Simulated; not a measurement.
# Geometry relaxation, with input and output: SnH₄

System: SnH₄.
Method: B3LYP/def2-SVP, RKS, core potentials def2-SVP.

The geometry comes from this level: PBE0-D4/def2-TZVP. Figures and captions count atoms from 1; the log counts them from 0 in places.

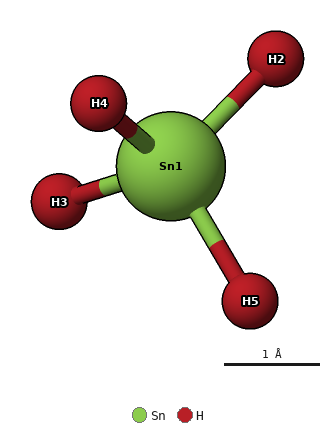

Fig. 1: The starting structure (ball-and-stick view, seen at a tilt; atoms are numbered from 1 in the order of the input). Sticks mark near contacts.

**Key numbers**

```csv
quantity,value
outcome,converged
total energy,−216.733697 hartree
basis functions,46
largest force,0.002 eV/Å
SCF solution under orbital rotations,stable
dipole moment,0.00 D
hardware,"1 thread of Arm Neoverse V1, 24 GiB of memory available, shared host"
wall time,4.5 s
peak memory,0.093 GiB
```

**Input file**
```yaml
crystal:
  periodic: [false, false, false]
  atoms:
    - symbol: Sn
      position_ang: [0.000030, 0.000010, 0.000040]
    - symbol: H
      position_ang: [0.823920, -0.853480, 1.222940]
    - symbol: H
      position_ang: [-1.563610, 0.403420, 0.543140]
    - symbol: H
      position_ang: [-0.116810, -0.974610, -1.392490]
    - symbol: H
      position_ang: [0.856470, 1.424640, -0.373640]
basis:
  gaussian: {orbitals: def2-SVP}
relax: {}
hamiltonian: {xc: {name: B3LYP}}
```

Launched with:
```bash
dft run job.yaml --threads 1 --pin off --max-ram 3480MiB --events-out events.jsonl --progress --plain --runs-dir runs
```

**The program's output**
```
The last accepted step is kept in runs//last_step.txt (removed where the run ends without a failure and the disk answers)
Functional definition: B3LYP
  name "B3LYP"
  parameter a0 = 0.2
  parameter ax = 0.72
  parameter ac = 0.81
  exchange = (1 - a0 - ax)*slater_x + ax*b88_x + a0*exact_x
  correlation = (1 - ac)*vwn_rpa_c + ac*lyp_c
585 factors; integrals over basis functions are off by at most 3.6e-4 eV
mean field evaluation 1: about -5897.3168 eV, gradient 9.3e0 eV
mean field evaluation 2: about -5897.5775 eV, gradient 4.1e0 eV
mean field evaluation 4: about -5897.6221 eV, gradient 3.8e-2 eV
mean field evaluation 8: about -5897.6193 eV, gradient 2.5e-5 eV
mean field -5897.61926438 eV, -216.7335104159 hartree, gradient 3.8e-5 eV, S^2 0.000000; 0 other end points of the search recorded, 0 dependent functions left out
the calculation of the forces begins
reference -5897.61949100 eV, -216.7335187440 hartree; 13, 13 occupied and 33, 33 virtual orbitals, 585 factors
relax step   1: F+E_penalty+E_count = -5897.61926438 eV  Δ(F+E_penalty+E_count) = +0.000e0 eV  max|allowed force component| = 1.693e-1 eV/Å  Δτ_max = 0.0000 Å  (17 SCF iters, accepted)
these checks for a lower state are left out or cut short: starts, cluster_reference, orbital_swaps, neighbouring_geometries, increment
585 factors; integrals over basis functions are off by at most 3.8e-4 eV
mean field -5897.62291285 eV, -216.7336444950 hartree, gradient 5.4e-5 eV, S^2 0.000000; 0 other end points of the search recorded, 0 dependent functions left out
the calculation of the forces begins
reference -5897.62314080 eV, -216.7336528719 hartree; 13, 13 occupied and 33, 33 virtual orbitals, 585 factors
relax step   2: F+E_penalty+E_count = -5897.62291285 eV  Δ(F+E_penalty+E_count) = -3.648e-3 eV  max|allowed force component| = 8.208e-2 eV/Å  Δτ_max = 0.0201 Å  (19 SCF iters, accepted)
these checks for a lower state are left out or cut short: starts, cluster_reference, orbital_swaps, neighbouring_geometries, increment
585 factors; integrals over basis functions are off by at most 3.7e-4 eV
mean field evaluation 16: about -5897.6266 eV, gradient 3.3e-4 eV
mean field -5897.62412215 eV, -216.7336889357 hartree, gradient 5.1e-5 eV, S^2 0.000000; 0 other end points of the search recorded, 0 dependent functions left out
the calculation of the forces begins
reference -5897.62434964 eV, -216.7336972959 hartree; 13, 13 occupied and 33, 33 virtual orbitals, 585 factors
relax step   3: F+E_penalty+E_count = -5897.62412215 eV  Δ(F+E_penalty+E_count) = -1.209e-3 eV  max|allowed force component| = 1.709e-3 eV/Å  Δτ_max = 0.0069 Å  (20 SCF iters, accepted)
```

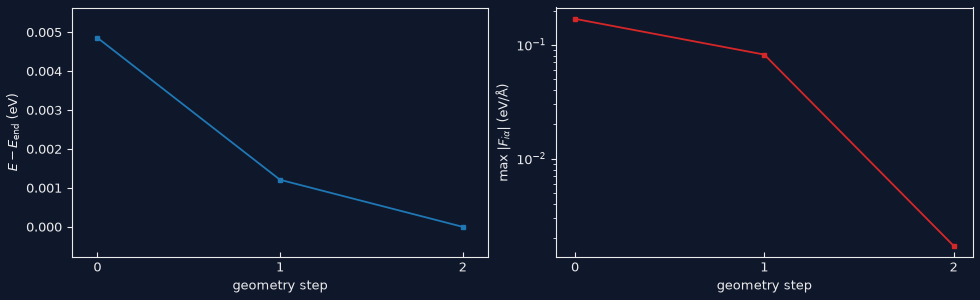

Fig. 2: Progress of the relaxation, step by step (the first geometry is step 0 here and step 1 in the log). The largest moves after the best rigid fit, 0.013 Å, are those of H2, H3, H4 and H5. Sn stays in place. Among the contacts that change: Sn1–H2 1.704 → 1.717 Å. After 2 geometry steps the energy has fallen by 0.005 eV. The largest force component goes from 0.17 to 0.0017 eV/Å. (Atoms are counted from 1 in the order of the input.)

```
585 factors; integrals over basis functions are off by at most 3.7e-4 eV
mean field -5897.62412215 eV, -216.7336889357 hartree, gradient 5.1e-5 eV, S^2 0.000000; 1 other end points of the search recorded, 0 dependent functions left out
the calculation of the forces begins
reference -5897.62434964 eV, -216.7336972959 hartree; 13, 13 occupied and 33, 33 virtual orbitals, 585 factors
Total energy: -5897.62434964 eV, -216.7336972959 hartree
Atom 0 at     0.000013     0.000001     0.000015 Å, force    -0.000069    -0.000026    -0.000090 eV/Å
Atom 1 at     0.830167    -0.860048     1.232412 Å, force     0.000696    -0.000936     0.001481 eV/Å
Atom 2 at    -1.575636     0.406521     0.547469 Å, force    -0.001674     0.000428     0.000924 eV/Å
Atom 3 at    -0.117612    -0.982089    -1.403301 Å, force     0.000095    -0.001003    -0.001709 eV/Å
Atom 4 at     0.863067     1.435596    -0.376605 Å, force     0.000951     0.001537    -0.000607 eV/Å
Dipole moment:     0.000015     0.000005     0.000019 e Å
```

**Trajectory as extended XYZ (Å, eV, eV/Å), 3 frames, from step=1 to step=3**
```
5
Properties=species:S:1:pos:R:3:forces:R:3 step=1 energy=-5897.61926
Sn    0.0000    0.0000    0.0000    0.0000  -0.0001  -0.0002
H     0.8239   -0.8535    1.2229    0.0887  -0.0923   0.1326
H    -1.5636    0.4034    0.5431   -0.1693   0.0437   0.0595
H    -0.1168   -0.9746   -1.3925   -0.0122  -0.1054  -0.1512
H     0.8565    1.4246   -0.3736    0.0928   0.1542  -0.0408
5
Properties=species:S:1:pos:R:3:forces:R:3 step=2 energy=-5897.62291
Sn    0.0000    0.0000    0.0000    0.0001   0.0001   0.0002
H     0.8331   -0.8635    1.2375   -0.0428   0.0448  -0.0645
H    -1.5818    0.4081    0.5501    0.0821  -0.0212  -0.0293
H    -0.1178   -0.9859   -1.4091    0.0056   0.0511   0.0736
H     0.8665    1.4412   -0.3784   -0.0450  -0.0748   0.0200
5
Properties=species:S:1:pos:R:3:forces:R:3 step=3 energy=-5897.62412
Sn    0.0000    0.0000    0.0000   -0.0001   0.0000  -0.0001
H     0.8302   -0.8600    1.2324    0.0007  -0.0009   0.0015
H    -1.5756    0.4065    0.5475   -0.0017   0.0004   0.0009
H    -0.1176   -0.9821   -1.4033    0.0001  -0.0010  -0.0017
H     0.8631    1.4356   -0.3766    0.0010   0.0015  -0.0006
```

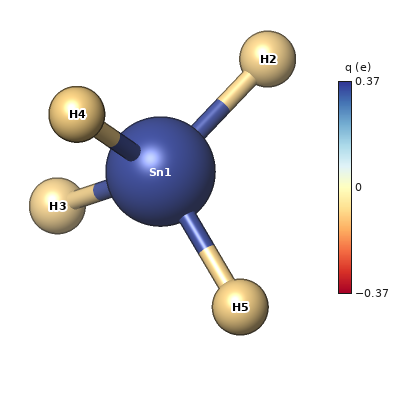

Fig. 3: Mulliken charges, as the colour of each atom (ball-and-stick view, seen at a tilt; atoms are numbered from 1 in the order of the input). By element: Sn +0.35 and H −0.09 e.
